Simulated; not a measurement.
## BHCl: geometry relaxation

System: BHCl, multiplicity 2.
Method: B3LYP/def2-SVP, UKS.

Figures and captions count atoms from 1; the log counts them from 0 in places.

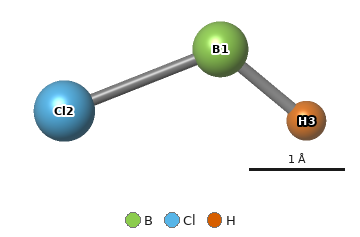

Fig. 1: The input geometry (ball-and-stick view, seen on its broad side; atoms are numbered from 1 in the order of the input). Bond lengths as drawn: B–Cl 1.77 Å and B–H 1.19 Å.

**Input**
```yaml
crystal:
  periodic: [false, false, false]
  atoms:
    - {symbol: B, position_ang: [0.369600, -0.158900, 0.483700]}
    - {symbol: Cl, position_ang: [0.529900, 1.189300, 1.616000]}
    - {symbol: H, position_ang: [0.928800, -1.181900, 0.727100]}
basis:
  gaussian:
    orbitals: def2-SVP
magnetization:
  spin_polarized: true
  initial_magnetization: 1
hamiltonian:
  xc: {name: B3LYP}
relax: {}
```

Launch command:
```bash
dft run run.yaml --threads 1 --pin off --max-ram 3480MiB --events-out events.jsonl --progress --plain --runs-dir runs
```

**Output**
```
The last accepted step is kept in runs//last_step.txt (removed where the run ends without a failure and the disk answers)
Functional definition: B3LYP
  name "B3LYP"
  parameter a0 = 0.2
  parameter ax = 0.72
  parameter ac = 0.81
  exchange = (1 - a0 - ax)*slater_x + ax*b88_x + a0*exact_x
  correlation = (1 - ac)*vwn_rpa_c + ac*lyp_c
388 factors; integrals over basis functions are off by at most 4.4e-4 eV
mean field evaluation 1: about -13209.1866 eV, gradient 7.1e0 eV
mean field evaluation 2: about -13209.3199 eV, gradient 6.9e0 eV
mean field evaluation 4: about -13209.6458 eV, gradient 3.7e-1 eV
mean field evaluation 8: about -13209.6638 eV, gradient 2.6e-2 eV
mean field evaluation 16: about -13209.6638 eV, gradient 1.8e-5 eV
mean field -13209.66379662 eV, -485.4461906939 hartree, gradient 1.8e-5 eV, S^2 0.751774; 0 other end points of the search recorded, 0 dependent functions left out
the calculation of the forces begins
reference -13209.66396443 eV, -485.4461968611 hartree; 12, 11 occupied and 25, 26 virtual orbitals, 388 factors
relax step   1: F+E_penalty+E_count = -13209.66379662 eV  Δ(F+E_penalty+E_count) = +0.000e0 eV  max|allowed force component| = 9.680e-1 eV/Å  Δτ_max = 0.0000 Å  (29 SCF iters, accepted)
these checks for a lower state are left out or cut short: starts, cluster_reference, orbital_swaps, neighbouring_geometries, increment
388 factors; integrals over basis functions are off by at most 4.7e-4 eV
mean field -13209.68745680 eV, -485.4470601897 hartree, gradient 2.1e-5 eV, S^2 0.751728; 0 other end points of the search recorded, 0 dependent functions left out
the calculation of the forces begins
reference -13209.68762467 eV, -485.4470663588 hartree; 12, 11 occupied and 25, 26 virtual orbitals, 388 factors
relax step   2: F+E_penalty+E_count = -13209.68745680 eV  Δ(F+E_penalty+E_count) = -2.366e-2 eV  max|allowed force component| = 4.934e-1 eV/Å  Δτ_max = 0.0277 Å  (31 SCF iters, accepted)
these checks for a lower state are left out or cut short: starts, cluster_reference, orbital_swaps, neighbouring_geometries, increment
388 factors; integrals over basis functions are off by at most 4.8e-4 eV
mean field evaluation 32: about -13209.6949 eV, gradient 2.2e-5 eV
mean field -13209.69486831 eV, -485.4473325578 hartree, gradient 2.2e-5 eV, S^2 0.751700; 0 other end points of the search recorded, 0 dependent functions left out
the calculation of the forces begins
reference -13209.69503605 eV, -485.4473387221 hartree; 12, 11 occupied and 25, 26 virtual orbitals, 388 factors
relax step   3: F+E_penalty+E_count = -13209.69486831 eV  Δ(F+E_penalty+E_count) = -7.412e-3 eV  max|allowed force component| = 1.309e-1 eV/Å  Δτ_max = 0.0162 Å  (31 SCF iters, accepted)
these checks for a lower state are left out or cut short: starts, cluster_reference, orbital_swaps, neighbouring_geometries, increment
388 factors; integrals over basis functions are off by at most 4.7e-4 eV
mean field -13209.69537685 eV, -485.4473512460 hartree, gradient 2.4e-5 eV, S^2 0.751700; 0 other end points of the search recorded, 0 dependent functions left out
the calculation of the forces begins
reference -13209.69554461 eV, -485.4473574112 hartree; 12, 11 occupied and 25, 26 virtual orbitals, 388 factors
relax step   4: F+E_penalty+E_count = -13209.69537685 eV  Δ(F+E_penalty+E_count) = -5.085e-4 eV  max|allowed force component| = 3.241e-2 eV/Å  Δτ_max = 0.0055 Å  (25 SCF iters, accepted)
these checks for a lower state are left out or cut short: starts, cluster_reference, orbital_swaps, neighbouring_geometries, increment
388 factors; integrals over basis functions are off by at most 4.8e-4 eV
mean field -13209.69541250 eV, -485.4473525561 hartree, gradient 4.6e-5 eV, S^2 0.751701; 0 other end points of the search recorded, 0 dependent functions left out
the calculation of the forces begins
reference -13209.69558028 eV, -485.4473587221 hartree; 12, 11 occupied and 25, 26 virtual orbitals, 388 factors
relax step   5: F+E_penalty+E_count = -13209.69541250 eV  Δ(F+E_penalty+E_count) = -3.565e-5 eV  max|allowed force component| = 2.806e-3 eV/Å  Δτ_max = 0.0012 Å  (22 SCF iters, accepted)
```

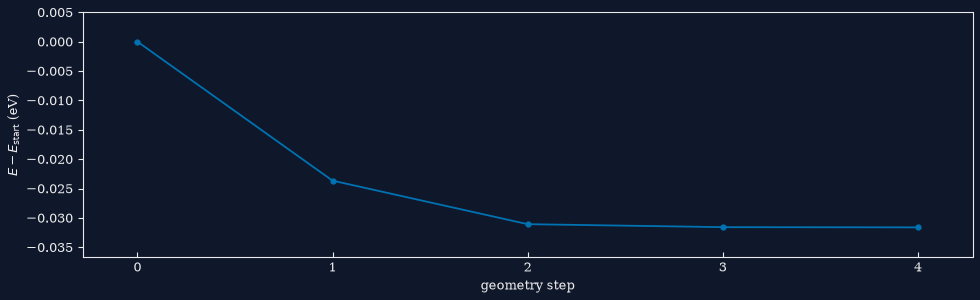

Fig. 2: Progress of the relaxation, step by step (the first geometry is step 0 here and step 1 in the log).

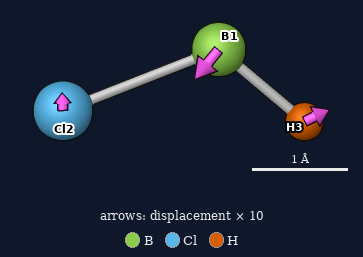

Fig. 3: The starting structure with the displacements as pink arrows, magnified 10 times (ball-and-stick view, seen at a tilt). The two geometries are laid on each other by the best rigid fit. Over 4 geometry steps the energy falls by 0.032 eV. The largest force component goes from 0.97 to 0.0028 eV/Å. The atom that moves furthest after the best rigid fit is B1 (0.043 Å). Largest moves by element: B 0.043 Å, H 0.031 Å, Cl 0.020 Å. Among the contacts that change: B1–Cl2 1.768 → 1.725 Å, B1–H3 1.191 → 1.205 Å. Among the angles that change: Cl2–B1–H3 118.8° → 123.5°. (Atoms are counted from 1 in the order of the input.)

```
388 factors; integrals over basis functions are off by at most 4.8e-4 eV
mean field -13209.69541250 eV, -485.4473525561 hartree, gradient 4.6e-5 eV, S^2 0.751701; 1 other end points of the search recorded, 0 dependent functions left out
the calculation of the forces begins
reference -13209.69558028 eV, -485.4473587221 hartree; 12, 11 occupied and 25, 26 virtual orbitals, 388 factors
Total energy: -13209.69558028 eV, -485.4473587221 hartree
Atom 0 at     0.385383    -0.142700     0.519746 Å, force    -0.001884     0.001682    -0.001962 eV/Å
Atom 1 at     0.518163     1.195259     1.600849 Å, force     0.000263     0.001124     0.001154 eV/Å
Atom 2 at     0.924754    -1.204059     0.706204 Å, force     0.001621    -0.002806     0.000808 eV/Å
Dipole moment:     0.067220    -0.025504     0.092350 e Å
```

**Trajectory as extended XYZ (Å, eV, eV/Å), 5 frames, from step=1 to step=5**
```
3
Properties=species:S:1:pos:R:3:forces:R:3 step=1 energy=-13209.66380
B     0.3696   -0.1589    0.4837    0.0640   0.9680   0.7303
Cl    0.5299    1.1893    1.6160   -0.1603  -0.5681  -0.6274
H     0.9288   -1.1819    0.7271    0.0963  -0.3998  -0.1029
3
Properties=species:S:1:pos:R:3:forces:R:3 step=2 energy=-13209.68746
B     0.3810   -0.1507    0.5075    0.0464   0.4934   0.3945
Cl    0.5207    1.2025    1.6096   -0.0603  -0.4258  -0.3733
H     0.9266   -1.2033    0.7097    0.0140  -0.0675  -0.0211
3
Properties=species:S:1:pos:R:3:forces:R:3 step=3 energy=-13209.69487
B     0.3842   -0.1406    0.5192    0.0055  -0.1279  -0.0738
Cl    0.5190    1.1904    1.5991    0.0042   0.1309   0.0916
H     0.9250   -1.2013    0.7085   -0.0098  -0.0030  -0.0178
3
Properties=species:S:1:pos:R:3:forces:R:3 step=4 energy=-13209.69538
B     0.3861   -0.1433    0.5205   -0.0207   0.0324  -0.0125
Cl    0.5179    1.1956    1.6007    0.0023  -0.0027   0.0020
H     0.9243   -1.2038    0.7056    0.0184  -0.0298   0.0105
3
Properties=species:S:1:pos:R:3:forces:R:3 step=5 energy=-13209.69541
B     0.3854   -0.1427    0.5197   -0.0019   0.0017  -0.0020
Cl    0.5182    1.1953    1.6008    0.0003   0.0011   0.0012
H     0.9248   -1.2041    0.7062    0.0016  -0.0028   0.0008
```

**Key numbers**

| quantity | value |
| --- | --- |
| outcome | converged |
| total energy | −485.447359 hartree |
| basis functions | 37 |
| largest force | 0.003 eV/Å |
| ⟨S²⟩ | 0.752 |
| SCF solution under orbital rotations | stable |
| dipole moment | 0.56 D |
| hardware | 1 thread of Arm Neoverse V2, 128 GiB of memory available, shared host |
| wall time | 5.7 s |
| peak memory | 0.1 GiB |
